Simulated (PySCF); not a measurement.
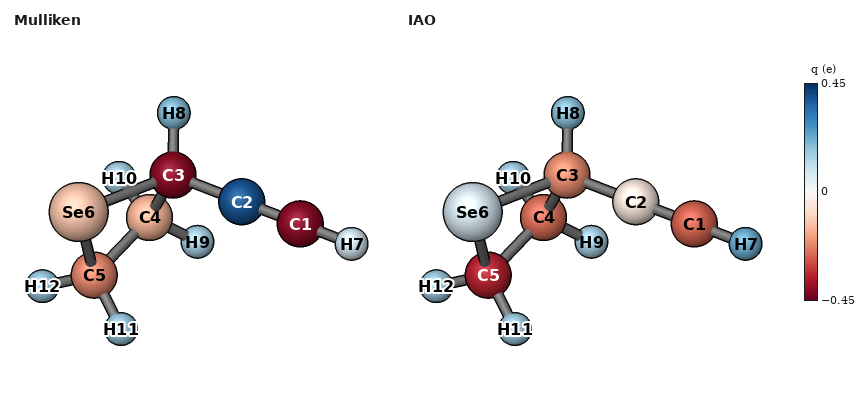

Atomic charges of one calculation by 2 schemes, on one colour scale. The geometry was computed by an optimisation with PBE0-D3(BJ)/def2-SVP. No frequency run is at hand to confirm it as a minimum. Computed with PBE0/pcSseg-1 in acetonitrile (IEF-PCM) (PySCF 2.14.0).

Question. Which scheme gives the most polar picture (largest mean size of the charges)?

Answer. The Mulliken charges are the largest in size here.

Question. On which atom do the schemes disagree most?

Answer. On C2 (from −0.04 to 0.39 e).

List the charges (e), one line for each set of equivalent atoms.

| atom | Mulliken | IAO |
| --- | --- | --- |
| C1 | −0.41 | −0.26 |
| C2 | 0.39 | −0.04 |
| C3 | −0.41 | −0.21 |
| C4 | −0.15 | −0.25 |
| C5 | −0.22 | −0.35 |
| Se6 | −0.12 | 0.07 |
| H7 | 0.09 | 0.22 |
| H8 | 0.19 | 0.19 |
| H9 | 0.15 | 0.15 |
| H10 | 0.15 | 0.16 |
| H11 | 0.17 | 0.16 |
| H12 | 0.17 | 0.16 |

The PBE0/pcSseg-1 NMR shielding run behind this (12 atoms in its input) took 41 s of wall time on one thread (processor not recorded).
